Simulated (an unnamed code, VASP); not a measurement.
## Si5Ge3 in two plane-wave programs

One calculation is typed for both programs; each brings its own data sets and cutoff. How far apart do they land? The cell is invented: Ordered cell of the SiGe line on the Si structure. It may not be a known or stable phase.

Calculated with the unnamed code; plane waves, with VASP 6.6.1 beside it; single point at PBEsol and single point at LDA.

### 1. The structure

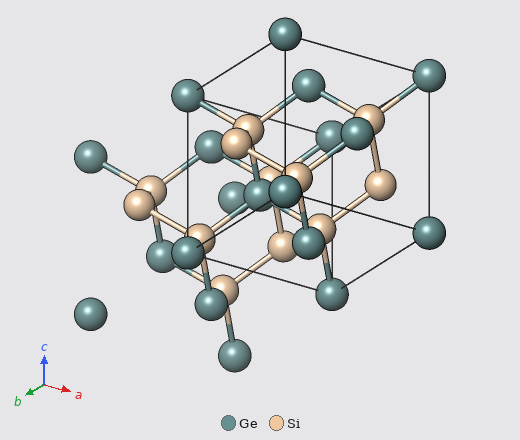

The cell as given, from a free direction (germanium teal, silicon light orange). 1×2×1 cells are drawn. Bonds to atoms that aren't drawn are left out. Some periodic images of atoms are drawn too.

### 2. VASP: single point, PBEsol

With cell and atoms fixed, the geometry can't cause a difference; cores, projectors, grids and the points listed under the comparison can.

Lines of VASP's logs that name or quote its potential files are left out.

The input, INCAR:

```
SYSTEM = Si5Ge3
PREC = Accurate
ENCUT = 410
EDIFF = 1E-05
NELM = 100
ISMEAR = 0
SIGMA = 0.05
LREAL = .FALSE.
ALGO = Normal
GGA = PS
NBANDS = 39
LORBIT = 11
LWAVE = .FALSE.
LCHARG = .FALSE.
KPAR = 8
NCORE = 2
```

The input, POSCAR:

```
Si5Ge3
1.0
    5.5182258800      0.0000000000      0.0000000000
    0.0000000000      5.5182258800      0.0000000000
    0.0000000000      0.0000000000      5.5182258800
Ge Si
3 5
Direct
    0.5000000000      0.0000000000      0.5000000000
    0.5000000000      0.5000000000      0.0000000000
    0.0000000000      0.0000000000      0.0000000000
    0.2500000000      0.2500000000      0.2500000000
    0.2500000000      0.7500000000      0.7500000000
    0.7500000000      0.2500000000      0.7500000000
    0.0000000000      0.5000000000      0.5000000000
    0.7500000000      0.7500000000      0.2500000000
```

The input, KPOINTS:

```
Automatic mesh
0
Gamma
4 4 4
0 0 0
```

PAW data sets: Ge_d and Si (PBE family, release 64).

Run with:

```
> mpirun -np 16 vasp_std
```

Numbers of over 12 decimals in the logs are rounded to 6 here.

Output:

```text
[banner, memory and clock lines left out]
running   16 mpi-ranks, on    1 nodes
 distrk:  each k-point on    2 cores,    8 groups
 distr:  one band on    2 cores,    1 groups

 POSCAR found type information on POSCAR GeSi
 POSCAR found :  2 types and       8 ions
|                                                                             |
|               ----> ADVICE to this user running VASP <----                  |
|                                                                             |
|     You enforced a specific xc type in the INCAR file but a different       |
|     [... a line on the potential file left out ...]
|     I HOPE YOU KNOW WHAT YOU ARE DOING!                                     |
|                                                                             |

 LDA part: xc-table for (Slater+PW92), standard interpolation
 POSCAR, INCAR and KPOINTS ok, starting setup
 FFT: planning ... GRIDC
 FFT: planning ... GRID_SOFT
 FFT: planning ... GRID
 WAVECAR not read
 entering main loop
       N       E                     dE             d eps       ncg     rms          rms(c)
DAV:   1     0.515395790915E+03    0.51540E+03   -0.25158E+04   937   0.268E+03
DAV:   2     0.500875136814E+02   -0.46531E+03   -0.44369E+03   780   0.768E+02
DAV:   3    -0.389093716976E+02   -0.88997E+02   -0.86235E+02   919   0.179E+02
DAV:   4    -0.440398450068E+02   -0.51305E+01   -0.50981E+01   938   0.491E+01
DAV:   5    -0.441713762541E+02   -0.13153E+00   -0.13143E+00   960   0.848E+00    0.862E+00
DAV:   6    -0.436566794238E+02    0.51470E+00   -0.25434E-01   908   0.285E+00    0.508E+00
DAV:   7    -0.434056456825E+02    0.25103E+00   -0.43009E-01   865   0.319E+00    0.322E-01
DAV:   8    -0.434098107482E+02   -0.41651E-02   -0.38929E-02   954   0.182E+00    0.164E-01
DAV:   9    -0.434102624863E+02   -0.45174E-03   -0.13970E-03   980   0.288E-01    0.106E-01
DAV:  10    -0.434104161150E+02   -0.15363E-03   -0.16717E-04   838   0.686E-02    0.435E-02
DAV:  11    -0.434104492092E+02   -0.33094E-04   -0.40540E-05   791   0.301E-02    0.694E-03
DAV:  12    -0.434104501726E+02   -0.96339E-06   -0.53288E-06   551   0.228E-02
   1 F= -.43410450E+02 E0= -.43410450E+02  d E =-.254089E-11
```

Hardware: 16 MPI ranks of Intel Xeon 6975P-C (Granite Rapids), shared host.

Parts of OUTCAR (step 2):

```text
ion  position               nearest neighbor table
   1  0.500  0.000  0.500-   4 2.39   5 2.39   6 2.39   8 2.39
   2  0.500  0.500  0.000-   4 2.39   5 2.39   6 2.39   8 2.39
   3  0.000  0.000  0.000-   4 2.39   5 2.39   6 2.39   8 2.39
   4  0.250  0.250  0.250-   1 2.39   2 2.39   3 2.39   7 2.39
   5  0.250  0.750  0.750-   1 2.39   2 2.39   3 2.39   7 2.39
   6  0.750  0.250  0.750-   1 2.39   2 2.39   3 2.39   7 2.39
   7  0.000  0.500  0.500-   4 2.39   5 2.39   6 2.39   8 2.39
   8  0.750  0.750  0.250-   1 2.39   2 2.39   3 2.39   7 2.39

  LATTYP: Found a simple cubic cell.
 ALAT       =     5.5182258800

 Subroutine GETGRP returns: Found 24 space group operations
 (whereof  8 operations were pure point group operations)

The static configuration has the point symmetry D_2d.
 The point group associated with its full space group is T_d .

 Found     10 irreducible k-points:

   k-points           NKPTS =     10   k-points in BZ     NKDIM =     10   number of bands    NBANDS=     39

   dimension x,y,z NGX =    36 NGY =   36 NGZ =   36
   dimension x,y,z NGXF=    72 NGYF=   72 NGZF=   72

   ENCUT  =  410.0 eV  30.13 Ry    5.49 a.u.   9.11  9.11  9.11*2*pi/ulx,y,z

   NELECT =      62.0000    total number of electrons

 k-points in reciprocal lattice and weights: Automatic mesh
   0.00000000  0.00000000  0.00000000       0.016
   0.25000000  0.00000000  0.00000000       0.094
   0.50000000  0.00000000  0.00000000       0.047
   0.25000000  0.25000000  0.00000000       0.188
   0.50000000  0.25000000  0.00000000       0.188
   0.50000000  0.50000000  0.00000000       0.047
   0.25000000  0.25000000  0.25000000       0.125
   0.50000000  0.25000000  0.25000000       0.188
   0.50000000  0.50000000  0.25000000       0.094
   0.50000000  0.50000000  0.50000000       0.016

 average (electrostatic) potential at core
       1 -73.2077       2 -73.2077       3 -73.2077       4 -83.7755       5 -83.7755
       6 -83.7755       7 -83.6015       8 -83.7755

 E-fermi :   5.6398

 k-point     1 :       0.0000    0.0000    0.0000
  band No.  band energies     occupation
    ...
     27       2.4528      2.00000
     28       2.4528      2.00000
     29       5.4112      2.00000
     30       5.4112      2.00000
     31       5.4112      2.00000
     32       5.8647      0.00000
     33       5.8647      0.00000
     34       6.0939      0.00000
     35       6.1832      0.00000
     36       6.1832      0.00000
    ...

 k-point     2 :       0.2500    0.0000    0.0000
  band No.  band energies     occupation
    ...
     27       2.7041      2.00000
     28       2.7041      2.00000
     29       3.7631      2.00000
     30       4.5696      2.00000
     31       4.5696      2.00000
     32       5.9154      0.00000
     33       6.8961      0.00000
     34       7.1443      0.00000
     35       7.2619      0.00000
     36       7.3474      0.00000
    ...

 k-point     3 :       0.5000    0.0000    0.0000
  band No.  band energies     occupation
    ...
     27       1.5939      2.00000
     28       3.4231      2.00000
     29       3.4231      2.00000
     30       3.4710      2.00000
     31       3.4710      2.00000
     32       6.3588      0.00000
     33       6.4802      0.00000
     34       8.3985      0.00000
     35       8.4215      0.00000
     36       9.6594      0.00000
    ...

  Total       -0.4055019     -0.4055019     -0.4055019     -0.0000000      0.0000000      0.0000000
  in kB       -3.8663845     -3.8663845     -3.8663845     -0.0000000      0.0000000      0.0000000
  external PRESSURE =      -3.8663845 kB  Pullay stress =       0.0000000 kB

  energy-cutoff  :      410.00
  volume of cell :      168.03
      direct lattice vectors                 reciprocal lattice vectors
     5.518225880  0.000000000  0.000000000     0.181217663  0.000000000  0.000000000
     0.000000000  5.518225880  0.000000000     0.000000000  0.181217663  0.000000000
     0.000000000  0.000000000  5.518225880     0.000000000  0.000000000  0.181217663

 POSITION                                       TOTAL-FORCE (eV/Angst)
 -----------------------------------------------------------------------------------
      2.75911      0.00000      2.75911        -0.000000     -0.000000     -0.000000
      2.75911      2.75911      0.00000         0.000000     -0.000000     -0.000000
      0.00000      0.00000      0.00000         0.000000      0.000000     -0.000000
      1.37956      1.37956      1.37956        -0.221032      0.221032      0.221032
      1.37956      4.13867      4.13867        -0.221032     -0.221032     -0.221032
      4.13867      1.37956      4.13867         0.221032      0.221032     -0.221032
      0.00000      2.75911      2.75911        -0.000000     -0.000000     -0.000000
      4.13867      4.13867      1.37956         0.221032     -0.221032      0.221032
 -----------------------------------------------------------------------------------
    total drift:                                0.000000      0.000000      0.000000

  FREE ENERGIE OF THE ION-ELECTRON SYSTEM (eV)
  ---------------------------------------------------
  free  energy   TOTEN  =       -43.4104501726 eV

  energy  without entropy=      -43.4104501726  energy(sigma->0) =      -43.41045017

 total charge
# of ion       s       p       d       tot
------------------------------------------
    1        1.110   1.360  10.030  12.500
    2        1.110   1.360  10.030  12.500
    3        1.110   1.360  10.030  12.500
    4        0.758   0.899   0.000   1.657
    5        0.758   0.899   0.000   1.657
    6        0.758   0.899   0.000   1.657
    7        0.752   0.910   0.000   1.662
    8        0.758   0.899   0.000   1.657
--------------------------------------------------
tot          7.113   8.587  30.091  45.791

[... 3 further parts left out ...]
```

The run ends at a pressure of -0.39 GPa, with forces up to 0.38 eV/Å.

### 3. The unnamed code: single point, PBEsol

The unnamed code runs on its default PAW (the set named soft_2) files.

The same cell, functional, mesh and smearing now go to the unnamed code, which takes its cutoff from its data sets.

The input, input.yaml:

```yaml
crystal:
  lattice:
    - [5.51822588, 0.0, 0.0]
    - [0.0, 5.51822588, 0.0]
    - [0.0, 0.0, 5.51822588]
  atoms:
    - { symbol: Ge, position: [0.5, 0.0, 0.5] }
    - { symbol: Ge, position: [0.5, 0.5, 0.0] }
    - { symbol: Ge, position: [0.0, 0.0, 0.0] }
    - { symbol: Si, position: [0.25, 0.25, 0.25] }
    - { symbol: Si, position: [0.25, 0.75, 0.75] }
    - { symbol: Si, position: [0.75, 0.25, 0.75] }
    - { symbol: Si, position: [0.0, 0.5, 0.5] }
    - { symbol: Si, position: [0.75, 0.75, 0.25] }
hamiltonian:
  xc: pbesol
  pseudopotentials: { kind: paw }
kpoints:
  mp_grid: { grid: [4, 4, 4] }
scf:
  occupations: { method: gaussian, width: 0.05 }
  n_extra_bands: 6
output:
  forces: true
  stress: true
  eigenvalues: true
```

Run with:

```
> dft run input.yaml --threads 4 --pin off --max-ram 9216MiB --backend cpu --events-out ev --progress --plain --runs-dir out
```

Output:

```text
scf.n_extra_bands = 6 over 31 filled bands (N_el = 62.0): the run solves 37 bands
Engine: dft, x86_64-unknown-linux-gnu
Pseudopotentials: kind: paw
Pseudopotential: Ge, paw, valence charge 14, recommended cutoff 420 eV (normal), Ge.paw
Pseudopotential: Si, paw, valence charge 4, recommended cutoff 420 eV (normal), Si.paw
Functional definition: PBEsol
  exchange = pbesol_x
  correlation = pbesol_c
Crystal: 8 atoms, lattice volume = 168.034 Å³
Basis set: ecut = 420 eV, 3287 PW (Γ), exchange–correlation on 80×80×80 points (8 copies of the dense FFT grid, shifted against one another)
Bands: 37, of which v1, the nominal top of the filled ones, is band 31 counted from 1 (30 counted from 0)
Symmetry: 24 space group operations
Space group: P-43m (ITA 215), of the structure as read, at distance tolerance 5.5e-5 Å
k-points: 10 of 64 (time reversal used)
Non-local potential: Ge, projectors of the file, l = 0: 2, l = 1: 2, l = 2: 3, l = 3: 1
Non-local potential: Si, projectors of the file, l = 0: 2, l = 1: 2, l = 2: 2
PAW form: soft (Blöchl's): semilocal exchange-correlation on the pseudo side does not see the compensation charge
PAW frozen core: Ge, regenerated for the run's functional, and the local potential with it (the file was generated under x = pbe(κ = 0.804, μ = 0.219515), c = pbe(β = 0.066725))
PAW frozen core: Si, regenerated for the run's functional, and the local potential with it (the file was generated under x = pbe(κ = 0.804, μ = 0.219515), c = pbe(β = 0.066725))
PAW one-centre angular grid: Ge, 590 points (default); XC on 64 Gauss nodes
PAW one-centre angular grid: Si, 110 points (default); XC on 64 Gauss nodes
Initial density: superposition of atomic densities (neutral atoms: chi_scale 0, normalization atom), corrected by the library's trained network
Initial wavefunctions: pseudopotential atomic-orbital guess
Functional: x = pbesol(κ = 0.804, μ = 0.123457), c = pbesol(β = 0.046)
SCF iter   1: F=—  HF=-15867.805747 eV  |F-HF|=—  |Δ(HF+E_count)|=         —  Δρ=2.73e-3  dr2=1.59e-2  ethr=1.77e-3  ⟨swp⟩=6.2  Hψ=1516  notcnv=0
preconditioner: auto → Resta (q_TF=auto, 2.311 Å⁻¹)  ε∞=5.5  [insulator: Δε(μ)=0.439 eV  Ē_g=7.678 eV  σ=0.050 eV  W_gap=1.00  n_scr=32 (ndim 8)  ℏωp=16.2 eV  f_vac=0.000  D(μ)=0.00/eV (n_scr^D=0)  ε∞_Penn≈5.5]
SCF iter   2: F=—  HF=-15867.801013 eV  |F-HF|=—  |Δ(HF+E_count)|=   4.73e-3  Δρ=1.65e-3  dr2=5.73e-3  ethr=2.56e-5  ⟨swp⟩=1.6  Hψ=488  notcnv=0  defer=1
SCF iter   3: F=—  HF=-15867.800349 eV  |F-HF|=—  |Δ(HF+E_count)|=   6.65e-4  Δρ=5.80e-4  dr2=2.94e-4  ethr=9.24e-6  ⟨swp⟩=2.0  Hψ=663  notcnv=0  defer=1
SCF iter   4: F=—  HF=-15867.800082 eV  |F-HF|=—  |Δ(HF+E_count)|=   2.67e-4  Δρ=1.94e-4  dr2=8.52e-5  ethr=4.74e-7  ⟨swp⟩=2.0  Hψ=658  notcnv=0  defer=1
SCF iter   5: F=—  HF=-15867.800056 eV  |F-HF|=—  |Δ(HF+E_count)|=   2.58e-5  Δρ=6.52e-5  dr2=8.43e-6  ethr=1.37e-7  ⟨swp⟩=3.0  Hψ=663  notcnv=0  defer=1
SCF iter   6: F=—  HF=-15867.800061 eV  |F-HF|=—  |Δ(HF+E_count)|=   4.57e-6  Δρ=1.40e-5  dr2=2.56e-7  ethr=1.36e-8  ⟨swp⟩=2.0  Hψ=663  notcnv=0  defer=1
SCF iter   7: F=-15867.800061 eV  HF=-15867.800061 eV  |F-HF|=1.84e-10  |Δ(HF+E_count)|=   4.42e-7  Δρ=3.11e-6  dr2=8.92e-9  ethr=1.61e-10  ⟨swp⟩=8.8  Hψ=1524  notcnv=0
SCF 1 converged in 7 iterations: F = -15867.800061 eV  dr2 = 8.92e-9
  greatest PAW one-centre occupation: 0.998 electrons in one spin orbital (limit 2), on the Ge atom at site 2 (counted from 0), in its partial waves of l = 2
SCF converged after 7 iterations
Free energy (F): -15867.800061 eV
Harris-Foulkes:  -15867.800061 eV  (|F-HF|=1.84e-10)
Internal energy: -15867.800061 eV  (E = F + TS)
E sigma→0 (E₀):  -15867.800061 eV
Fermi energy:    7.319843 eV
--- Per-component energies (eV) ---
  E_band       = -458.572236
  E_kinetic    = 535.804971
  E_local      = -8424.856531  (includes V_loc(G=0)·N_el)
  E_nonlocal   = 1391.932172
  E_hartree    = 3711.208686
  E_xc         = -498.217063
  E_vxc        = -428.326675  (∫ρ·V_xc dr)
  E_paw        = -8433.555789  (= ΣΔE_a)
  E_vpaw       = -955.551050  (= ΣTr[D̂ρ^β])
  E_aug_tail   = 0.000760  (compensation charges beyond the density's cutoff)
  E_ewald      = -4153.028879
  E_core_change = 2.911612  (= ΣΔE_core)
  E_smearing   = -0.000000  (= −TS)
  E_closure    = 0.000000  (closes the sum)
  Σ components = -15867.800061   (vs F -15867.800061, Δ=0.00e0)
--- Forces (eV/Å), atoms counted from 1 ---
  atom   1  Ge    -0.00000000     0.00000000    -0.00000000
  atom   2  Ge    -0.00000000     0.00000000     0.00000000
  atom   3  Ge    -0.00000000     0.00000000     0.00000000
  atom   4  Si    -0.22688354     0.22688354     0.22688354
  atom   5  Si    -0.22688354    -0.22688354    -0.22688354
  atom   6  Si     0.22688354     0.22688354    -0.22688354
  atom   7  Si    -0.00000000    -0.00000000     0.00000000
  atom   8  Si     0.22688354    -0.22688354     0.22688354
  max |Σ_I F_I| component: 1.11e-16 eV/Å
--- Stress (GPa, compression-positive) ---
       -0.257783      -0.000000       0.000000
        0.000000      -0.257783      -0.000000
        0.000000      -0.000000      -0.257783
  P = ⅓ Tr σ = -0.2578 GPa (-2.578 kbar)
--- Band table (eV; the first three rows and the last of 10) ---
  k-point 0: bands = [... 27 lower, 4.1344, 7.0916, 7.0916, 7.0916, 7.5459, 7.5459, 7.7729, 7.8606, ... 2 higher]
  k-point 1: bands = [... 27 lower, 4.3851, 5.4407, 6.2500, 6.2500, 7.5947, 8.5746, 8.8245, 8.9402, ... 2 higher]
  k-point 2: bands = [... 27 lower, 5.1037, 5.1037, 5.1520, 5.1520, 8.0382, 8.1576, 10.0747, 10.0967, ... 2 higher]
  k-point 9: bands = [... 27 lower, 5.8142, 5.8387, 5.8387, 5.8387, 7.9572, 7.9572, 7.9572, 8.3996, ... 2 higher]
```

It took 1.2 s on 4 threads of Intel Xeon 6975P-C (Granite Rapids), shared host; peak memory 0.49 GiB.

The run ends at a pressure of -0.26 GPa, with forces up to 0.39 eV/Å.

### 4. Side by side

Known differences besides the PAW data sets themselves: the cutoff is 420 eV in the unnamed code and 410 eV in VASP; the unnamed code makes its cores anew for this functional, VASP keeps those of its PBE data sets; VASP leaves aspherical gradient terms in its spheres out (LASPH is not set), the unnamed code keeps them. Total energies have different zeros and are not compared.

Both answers:

| quantity | unnamed code | VASP | difference |
| --- | --- | --- | --- |
| pressure (GPa) | -0.26 | -0.39 | +0.13 |
| gap on the k mesh (eV) | 0.454 | 0.454 | +0.001 |

Forces (eV/Å; atoms numbered as in POSCAR):

| atom | unnamed code x, y, z | VASP x, y, z |
| --- | --- | --- |
| Ge1 | 0.000, 0.000, 0.000 | 0.000, 0.000, 0.000 |
| Ge2 | 0.000, 0.000, 0.000 | 0.000, 0.000, 0.000 |
| Ge3 | 0.000, 0.000, 0.000 | 0.000, 0.000, 0.000 |
| Si4 | -0.227, 0.227, 0.227 | -0.221, 0.221, 0.221 |
| Si5 | -0.227, -0.227, -0.227 | -0.221, -0.221, -0.221 |
| Si6 | 0.227, 0.227, -0.227 | 0.221, 0.221, -0.221 |
| Si7 | 0.000, 0.000, 0.000 | 0.000, 0.000, 0.000 |
| Si8 | 0.227, -0.227, 0.227 | 0.221, -0.221, 0.221 |

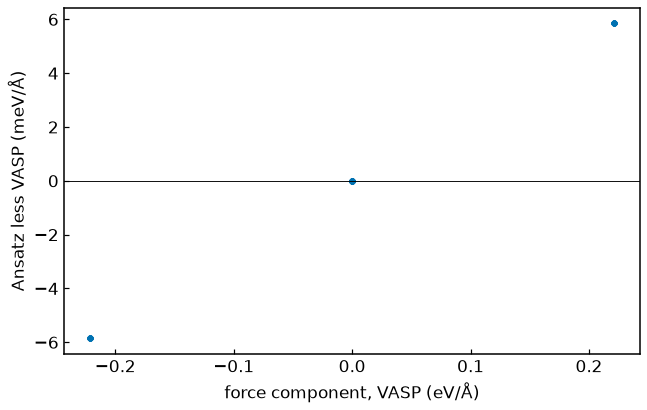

Difference of the force components against their size.

The forces differ by 4.1 meV/Å r.m.s., which is 2.6 % of the r.m.s. force of 0.16 eV/Å (both taken over all components). The unnamed code's pressure holds a Pulay correction of 0.03 GPa; VASP's holds none.

### 5. Looking for the cause

An all-electron run, which needs no data sets, serves as referee.

| run | r.m.s. force difference (meV/Å) |
| --- | --- |
| as above | 4.1 |
| unnamed code's all-electron LAPW method | 4.3 |

The further unnamed-code run took 13 s on 4 threads of Intel Xeon 6975P-C (Granite Rapids), shared host.

[end of part 1 of 2]

[Lines on the potential files, build, host, timing and source positions are cut from VASP's logs without a mark.]

[Logs are printed without paths, hosts, clocks, repeated set-up lines and the standing remarks that a program may print on its own settings, such as how far it seeks lower states.]

[Hosts, paths, dates, database ids (printed as entryN), source tags and the programs' standing remarks are cut or masked in the printed files.]
